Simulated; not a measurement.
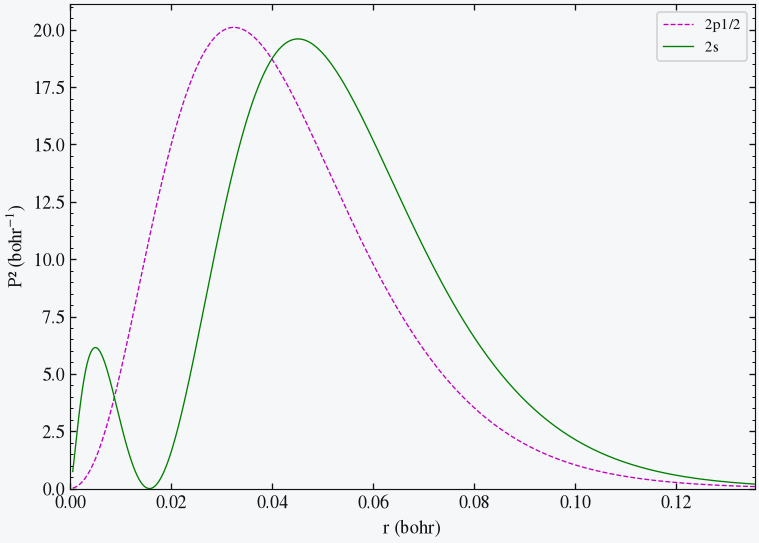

The Am⁹⁰⁺ ion in the configuration [He] 2s2 2p1 (2p1/2: 1). Method: Dirac Kohn-Sham, LDA (Slater exchange, Perdew-Wang correlation), spin-unpolarised, spherical densities, finite nucleus; computed with the in-house radial solver.

The plot shows the radial probability densities P² (large components) of 2p1/2 and 2s.

What does the plot show?

Answer. 2p1/2: outer maximum at 0.0318 bohr, ⟨r⟩ = 0.0417 bohr, 0 nodes, eigenvalue −34.11 keV; 2s: outer maximum at 0.0453 bohr, ⟨r⟩ = 0.0521 bohr, 1 node, eigenvalue −34.48 keV.

The run behind this took 0.05 s of wall time on one thread of Arm Neoverse N1. The host was shared with other jobs.
